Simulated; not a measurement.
# Single-point calculation, with input and output: WSi

System: WSi (2 atoms in the cell).
Method: DFT PBE, scalar-relativistic, plane waves, PAW, spin-polarised.

The structure was built on a prototype by a generator; it need not be a known phase. It belongs to a series of runs on one base structure; here: large parallel starting moments. Figures and captions count atoms from 1; the log counts them from 0 in places.

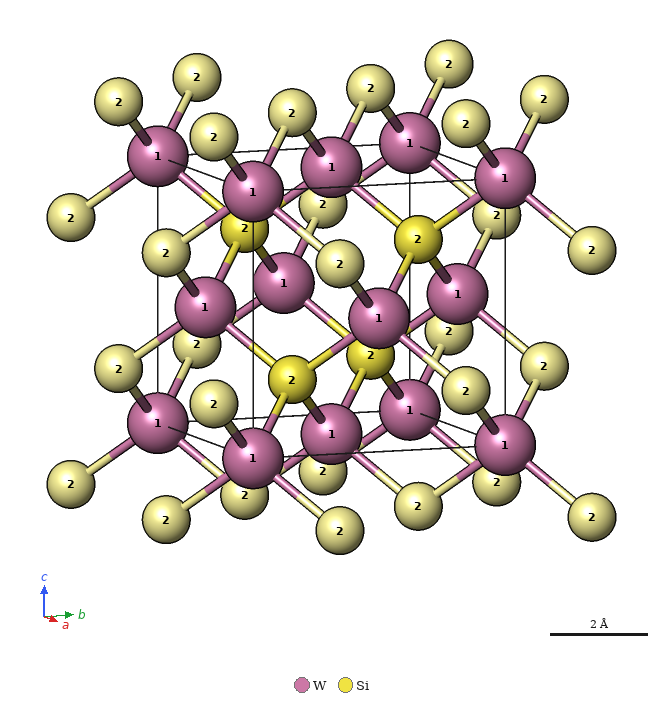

**Figure 1.** The structure (ball-and-stick view of the cell 4 times as large as that of the calculation, set on its symmetry axes, seen slightly off an axis; neighbours outside the cell are drawn fainter; atoms are numbered from 1 in the order of the input). Near neighbours in the crystal (not all of them lie inside the picture): W has 4 Si at 2.42 Å; Si has 4 W at 2.42 Å.

## Results in brief

- outcome: converged
- space group (tolerance 0.01 Å): F-43m (216)
- electrons treated: 18
- free energy: −11017.7000 eV
- Fermi energy: 9.902 eV
- gap on the k-point mesh: none (metallic)
- net moment of the cell: 0.00 μB
- integrated absolute moment: 0.00 μB
- pressure: 0.00 GPa
- largest force (length of the vector): under 0.001 eV/Å
- hardware: 1 thread of Intel Xeon @ 2.70GHz, 189 GiB of memory available, shared host
- wall time: 24 s
- peak memory: 0.46 GiB

## Remarks

The program warns: some starting moments were not kept. Spin–orbit coupling is left out, which matters for W.

## Input
```yaml
crystal:
  lattice:
    - [0.0, 2.7905894892, 2.7905894892]
    - [2.7905894892, 0.0, 2.7905894892]
    - [2.7905894892, 2.7905894892, 0.0]
  atoms:
    - { symbol: W, position: [0.0, 0.0, 0.0], spin: 2.5 }
    - { symbol: Si, position: [0.25, 0.25, 0.25] }
basis:
  ecutwfc: 420
kpoints:
  mp_grid: { grid: [14, 14, 14] }
hamiltonian:
  xc: pbe
scf:
  occupations: { method: gaussian, width: 0.1 }
  lower_state_search: "off"
output:
  forces: true
  stress: true
  eigenvalues: true
  populations: true
magnetization:
  spin_polarized: true
```

Launched with:
```bash
dft run input.yaml --threads 1 --pin off --max-ram 2560MiB --backend cpu --events-out ev --progress --plain --runs-dir out
```

## What the program printed
```
Engine: dft, x86_64-unknown-linux-gnu
Pseudopotentials: kind: paw
Pseudopotential: W, paw, valence charge 14, recommended cutoff 420 eV (normal), W.paw
Pseudopotential: Si, paw, valence charge 4, recommended cutoff 420 eV (normal), Si.paw
Functional definition: PBE
  parameter kappa = 0.804
  parameter beta = 0.06672455060314922
  exchange = pbe_x(kappa = kappa, mu = beta*pi^2/3)
  correlation = pbe_c(beta = beta)
Crystal: 2 atoms, lattice volume = 43.463 Å³
Basis set: ecut = 420 eV, 869 PW (Γ), exchange–correlation on 54×54×54 points (8 copies of the dense FFT grid, shifted against one another)
Bands: 15, of which v1, the nominal top of the filled ones, is band 9 counted from 1 (8 counted from 0)
Symmetry: 24 space group operations
Space group: F-43m (ITA 216), of the structure as read, at distance tolerance 3.5e-5 Å
Magnetic group: BNS 216.74 (UNI 1576), of the structure as read, at distance tolerance 3.5e-5 Å
k-points: 104 of 2744 (time reversal used)
Non-local potential: W, projectors of the file, l = 0: 3, l = 1: 2, l = 2: 2, l = 3: 1
Non-local potential: Si, projectors of the file, l = 0: 2, l = 1: 2, l = 2: 2
PAW form: soft (Blöchl's): semilocal exchange-correlation on the pseudo side does not see the compensation charge
PAW one-centre angular grid: W, 590 points (default); XC on 64 Gauss nodes
PAW one-centre angular grid: Si, 110 points (default); XC on 64 Gauss nodes
Initial density: superposition of atomic densities (chi_scale 0.1, normalization cell)
Starting moments: Σ|m| = 2.5 μB on 1 of 2 sites
Initial wavefunctions: pseudopotential atomic-orbital guess
Functional: x = pbe(κ = 0.804, μ = 0.2195149727645171), c = pbe(β = 0.06672455060314922)
SCF iter   1: F=—  HF=-11017.604864 eV  |F-HF|=—  |Δ(HF+E_count)|=         —  Δρ=6.75e-2 (↑6.75e-2 ↓5.34e-2)  dr2=1.37e0  dr2_m=1.21e0  M=1.144 μB ∫|m|=1.219 μB  β_m=0.30  ethr=3.10e-3  ⟨swp⟩=5.3  Hψ=18307  notcnv=0
preconditioner: auto → Kerker (q_TF=auto, 2.356 Å⁻¹)  [metal: Δε(μ)=0.014 eV  Ē_g=7.922 eV  σ=0.100 eV  W_gap=0.08  n_scr=14 (ndim 8)  ℏωp=17.8 eV  f_vac=0.000  D(μ)=2.80/eV (n_scr^D=26)]
spin=Collinear: Kerker preconditioning applied to the charge; magnetization (m = ρ↑ − ρ↓) channel mixes plain (no charge-response kernel on spin).
SCF iter   2: F=—  HF=-11017.577221 eV  |F-HF|=—  |Δ(HF+E_count)|=   2.76e-2  Δρ=4.66e-2 (↑4.66e-2 ↓4.06e-2)  dr2=6.05e-1  dr2_m=6.33e-1  M=1.077 μB ∫|m|=1.153 μB  β_m=0.30  ethr=3.10e-3  ⟨swp⟩=1.6  Hψ=5279  notcnv=0  defer=171
SCF iter   3: F=—  HF=-11017.548394 eV  |F-HF|=—  |Δ(HF+E_count)|=   2.88e-2  Δρ=3.17e-2 (↑2.55e-2 ↓3.17e-2)  dr2=8.75e-2  dr2_m=3.15e-1  M=1.046 μB ∫|m|=1.124 μB  β_m=0.30  ethr=3.10e-3  ⟨swp⟩=2.3  Hψ=4818  notcnv=0  defer=171
SCF iter   4: F=—  HF=-11017.580043 eV  |F-HF|=—  |Δ(HF+E_count)|=   3.16e-2  Δρ=2.39e-2 (↑2.39e-2 ↓2.09e-2)  dr2=1.15e-2  dr2_m=1.99e-1  M=0.910 μB ∫|m|=0.992 μB  β_m=0.30  ethr=4.86e-4  ⟨swp⟩=2.5  Hψ=6552  notcnv=0  defer=259
SCF iter   5: F=—  HF=-11017.609203 eV  |F-HF|=—  |Δ(HF+E_count)|=   2.92e-2  Δρ=1.74e-2 (↑1.74e-2 ↓1.68e-2)  dr2=1.45e-3  dr2_m=1.16e-1  M=0.837 μB ∫|m|=0.918 μB  β_m=0.30  ethr=6.38e-5  ⟨swp⟩=2.1  Hψ=3980  notcnv=0  defer=259
SCF iter   6: F=—  HF=-11017.629986 eV  |F-HF|=—  |Δ(HF+E_count)|=   2.08e-2  Δρ=1.38e-2 (↑1.30e-2 ↓1.38e-2)  dr2=6.25e-4  dr2_m=7.14e-2  M=0.763 μB ∫|m|=0.844 μB  β_m=0.30  ethr=8.08e-6  ⟨swp⟩=2.0  Hψ=4519  notcnv=0  defer=259
SCF iter   7: F=—  HF=-11017.643465 eV  |F-HF|=—  |Δ(HF+E_count)|=   1.35e-2  Δρ=1.10e-2 (↑1.10e-2 ↓1.08e-2)  dr2=7.19e-5  dr2_m=4.72e-2  M=0.691 μB ∫|m|=0.770 μB  β_m=0.30  ethr=3.47e-6  ⟨swp⟩=2.4  Hψ=4562  notcnv=0  defer=259
SCF iter   8: F=—  HF=-11017.653466 eV  |F-HF|=—  |Δ(HF+E_count)|=   1.00e-2  Δρ=8.99e-3 (↑8.99e-3 ↓8.87e-3)  dr2=3.44e-5  dr2_m=3.18e-2  M=0.631 μB ∫|m|=0.707 μB  β_m=0.30  ethr=3.99e-7  ⟨swp⟩=3.1  Hψ=5669  notcnv=0  defer=259
Mixer restart at iter 8: flushing history
spin-set hold released at iteration 8 (site moments contracting): the magnetisation degrees of freedom join the quasi-Newton model from the next iteration; the mixer history was flushed
SCF iter   9: F=—  HF=-11017.661073 eV  |F-HF|=—  |Δ(HF+E_count)|=   7.61e-3  Δρ=7.59e-3 (↑7.59e-3 ↓7.37e-3)  dr2=7.71e-5  dr2_m=2.23e-2  M=0.576 μB ∫|m|=0.649 μB  β_m=0.46  ethr=1.91e-7  ⟨swp⟩=3.0  Hψ=5434  notcnv=0  defer=259
SCF iter  10: F=—  HF=-11017.683434 eV  |F-HF|=—  |Δ(HF+E_count)|=   2.24e-2  Δρ=3.79e-3 (↑3.79e-3 ↓3.65e-3)  dr2=7.81e-5  dr2_m=5.50e-3  M=0.351 μB ∫|m|=0.410 μB  β_m=0.68  ethr=1.91e-7  ⟨swp⟩=3.9  Hψ=6824  notcnv=0  defer=259
SCF iter  11: F=—  HF=-11017.698881 eV  |F-HF|=—  |Δ(HF+E_count)|=   1.54e-2  Δρ=7.75e-4 (↑7.75e-4 ↓7.54e-4)  dr2=1.10e-5  dr2_m=2.31e-4  M=0.079 μB ∫|m|=0.098 μB  β_m=0.90  ethr=1.91e-7  ⟨swp⟩=4.2  Hψ=7887  notcnv=0  defer=259
SCF iter  12: F=—  HF=-11017.699901 eV  |F-HF|=—  |Δ(HF+E_count)|=   1.02e-3  Δρ=2.51e-4 (↑2.10e-4 ↓2.51e-4)  dr2=5.38e-6  dr2_m=2.06e-5  M=0.020 μB ∫|m|=0.024 μB  β_m=0.95  ethr=6.10e-8  ⟨swp⟩=3.8  Hψ=8035  notcnv=0  defer=227
SCF iter  13: F=—  HF=-11017.699982 eV  |F-HF|=—  |Δ(HF+E_count)|=   8.12e-5  Δρ=5.30e-5 (↑4.54e-5 ↓5.30e-5)  dr2=2.38e-6  dr2_m=6.74e-7  M=0.000 μB ∫|m|=0.001 μB  β_m=0.95  ethr=2.99e-8  ⟨swp⟩=3.1  Hψ=6001  notcnv=0  defer=224
SCF iter  14: F=—  HF=-11017.699982 eV  |F-HF|=—  |Δ(HF+E_count)|=   7.31e-7  Δρ=2.03e-5 (↑2.03e-5 ↓1.32e-5)  dr2=1.55e-7  dr2_m=9.87e-8  M=-0.001 μB ∫|m|=0.002 μB  β_m=0.97  ethr=1.32e-8  ⟨swp⟩=2.2  Hψ=4711  notcnv=0  defer=224
iter 15 did not close the SCF: its close was put off for a magnetic moment that had not settled (scf_convergence_deferred on its scf_iter line)
SCF iter  15: F=-11017.699983 eV  HF=-11017.699983 eV  |F-HF|=4.88e-9  |Δ(HF+E_count)|=   2.24e-7  Δρ=7.02e-6 (↑7.02e-6 ↓4.59e-6)  dr2=1.58e-8  dr2_m=1.11e-8  M=0.000 μB ∫|m|=0.001 μB  β_m=0.99  ethr=5.56e-10  ⟨swp⟩=10.2  Hψ=15457  notcnv=0
iter 16 did not close the SCF: its close was put off for a magnetic moment that had not settled (scf_convergence_deferred on its scf_iter line)
SCF iter  16: F=-11017.699983 eV  HF=-11017.699983 eV  |F-HF|=4.73e-11  |Δ(HF+E_count)|=   2.98e-8  Δρ=1.17e-6 (↑9.17e-7 ↓1.17e-6)  dr2=1.69e-9  dr2_m=2.36e-10  M=0.000 μB ∫|m|=0.000 μB  β_m=0.99  ethr=8.80e-11  ⟨swp⟩=2.0  Hψ=9509  notcnv=0
iter 17 did not close the SCF: its close was put off for a magnetic moment that had not settled (scf_convergence_deferred on its scf_iter line)
SCF iter  17: F=-11017.699983 eV  HF=-11017.699983 eV  |F-HF|=5.09e-11  |Δ(HF+E_count)|=  8.08e-10  Δρ=4.91e-7 (↑4.91e-7 ↓2.95e-7)  dr2=2.37e-10  dr2_m=3.42e-11  M=-0.000 μB ∫|m|=0.000 μB  β_m=1.00  ethr=9.38e-12  ⟨swp⟩=1.2  Hψ=8593  notcnv=0
SCF iter  18: F=-11017.699983 eV  HF=-11017.699983 eV  |F-HF|=3.64e-12  |Δ(HF+E_count)|=  6.18e-11  Δρ=8.43e-8 (↑8.43e-8 ↓6.94e-8)  dr2=7.98e-12  dr2_m=1.50e-12  M=-0.000 μB ∫|m|=0.000 μB  ethr=1.32e-12  ⟨swp⟩=1.0  Hψ=8362  notcnv=0
WARN: the starting moments were not kept: the SCF closed with an absolute magnetisation of 3.1e-6 μB, where they sum to 2.5 μB in size (1 site). That is at most 0.1 of that sum. Measured as dr2_m measures the in/out step, that magnetisation stands 2.5e-12 eV from none, at or under the dr2_threshold of 1.0e-7 eV: it is no larger than a step whose dr2_m would equal this threshold. The system may hold no moment; this SCF shows only that its start led to no more than that. To try another start: raise the starting moments (crystal.atoms[].spin, magnetization.per_species, magnetization.initial_magnetization, or on a non-collinear deck that types none of these the spinor_matrix: blocks that start its atoms; where the total moment is fixed, keep their sum and leave initial_magnetization as it is; typed ones take the place of any that the run laid by itself, positive ones on a crystal's lanthanoids without a Hubbard term where scf.initial_density.shell_occupations: [] is typed) or, if the notice of its spin-set hold's release reads "site moments contracting" or "site moments show no strong build", lengthen the hold (scf.mixing.spin_hold: { on: { confirm: 4 } }). Each may lead to a state that holds a moment. A second SCF, from the converged charge density, with the starting moments and any scf.initial_density.shell_occupations laid on it anew, would have followed, and was not run: the deck does not ask for one (magnetization.retry_lost_moments is false, the default). To let it run, set magnetization.retry_lost_moments: true and run the deck again, where that key's refused combinations let it; where memory then withholds it, that run's warning says so.
SCF 1 converged in 18 iterations: F = -11017.699983 eV  dr2 = 7.98e-12
  greatest PAW one-centre occupation: 1.000 electrons in one spin orbital (limit 2), on the W atom at site 0 (counted from 0), in its partial waves of l = 0
```

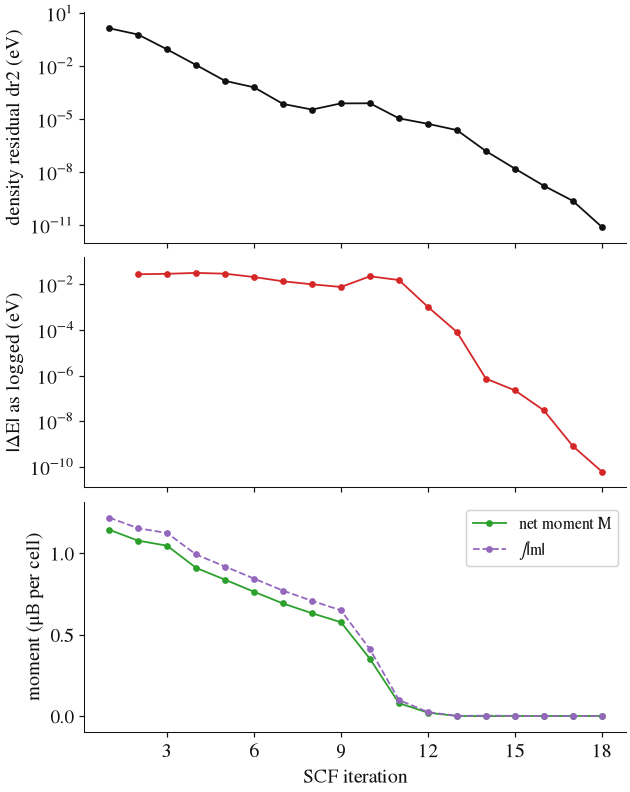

**Figure 2.** Convergence of the self-consistent field: density residual dr2, size of the energy change and magnetic moment against the SCF iteration. The residual comes down, with one marked jump up, by a factor of about 2, at step 9. The net moment goes from 1.1 to 0.0 μB per cell, and ∫|m| falls to zero.

```
SCF converged after 18 iterations
Magnetization: -0.0000 μB (9.0000 up, 9.0000 down)
Absolute magnetization: 0.0000 μB (∫|ρ↑−ρ↓|, with the PAW one-centre terms)
Spin contamination: 0.0000 ħ² per cell (⟨S²⟩ above its minimum at these occupations)
Per-site moments (μB) at R_I (Å): [(-1.778517313279099e-6, 0.9968975730371792), (7.07167973454634e-8, 0.9968975730371792)]
Free energy (F): -11017.699983 eV
Harris-Foulkes:  -11017.699983 eV  (|F-HF|=3.64e-12)
Internal energy: -11017.690331 eV  (E = F + TS)
E sigma→0 (E₀):  -11017.695157 eV
Entropy (-TS):   -0.009652 eV (-4.826 meV/atom)
Fermi energy:    9.901986 eV
--- Per-component energies (eV) ---
  E_band       = -229.522330
  E_kinetic    = 487.259894
  E_local      = -1203.621822  (includes V_loc(G=0)·N_el)
  E_nonlocal   = 30.572219
  E_hartree    = 432.986637
  E_xc         = -319.235911
  E_vxc        = -281.635427  (∫ρ·V_xc dr)
  E_paw        = -9075.900126  (= ΣΔE_a)
  E_vpaw       = -128.070509  (= ΣTr[D̂ρ^β])
  E_aug_tail   = -0.000056  (compensation charges beyond the density's cutoff)
  E_ewald      = -1369.751167
  E_smearing   = -0.009652  (= −TS)
  E_closure    = 0.000000  (closes the sum)
  Σ components = -11017.699983   (vs F -11017.699983, Δ=0.00e0)
--- Forces (eV/Å), atoms counted from 1 ---
  atom   1  W      0.00000000    -0.00000000    -0.00000000
  atom   2  Si     0.00000000     0.00000000    -0.00000000
  max |Σ_I F_I| component: 3.33e-16 eV/Å
--- Stress (GPa, compression-positive) ---
       -0.002115       0.000000      -0.000000
       -0.000000      -0.002115      -0.000000
       -0.000000       0.000000      -0.002115
  P = ⅓ Tr σ = -0.0021 GPa (-0.021 kbar)
--- Band table (eV; the first three rows and the last of 208) ---
  k-point 0 ↑: bands = ["-63.8971", "-28.1546", "-28.1546", "-28.1546", "0.4370", "7.2304", "7.2304", "7.2304", "9.8376", "9.8376", "15.2763", "17.0266", "17.0266", "17.0266", "18.8454"]
  k-point 1 ↑: bands = ["-63.8971", "-28.1565", "-28.1549", "-28.1549", "0.5081", "7.1631", "7.2628", "7.2628", "9.8157", "9.8157", "15.4059", "16.5691", "17.0389", "17.0389", "18.7114"]
  k-point 2 ↑: bands = ["-63.8970", "-28.1617", "-28.1557", "-28.1557", "0.7153", "6.9868", "7.3494", "7.3494", "9.7727", "9.7727", "15.1898", "16.0672", "16.9402", "16.9402", "18.4203"]
  k-point 103 ↓: bands = ["-63.8961", "-28.1841", "-28.1765", "-28.1690", "3.0577", "6.4489", "7.1970", "8.5252", "9.3437", "9.9955", "10.6897", "12.1098", "13.6145", "18.9899", "19.4380"]
--- Löwdin populations: 2 sites ---
  site symbol       q [e]    m [muB]
     0      W     13.5896    -0.0000
     1     Si      4.2956     0.0000
  spilling = 0.006373 (of n_electrons = 18.000000)
```

## File populations.tsv
```
# site	symbol	l	j	q_up	q_dn
# orbitals = lowdin
# n_electrons = 18.000000
# spilling = 0.006373
0	W	0_5S	-	0.972952	0.972952
0	W	0_6S	-	0.330492	0.330492
0	W	1_5P	-	2.982094	2.982094
0	W	2_5D	-	2.509283	2.509286
1	Si	0_3S	-	0.675154	0.675154
1	Si	1_3P	-	1.472668	1.472668
```
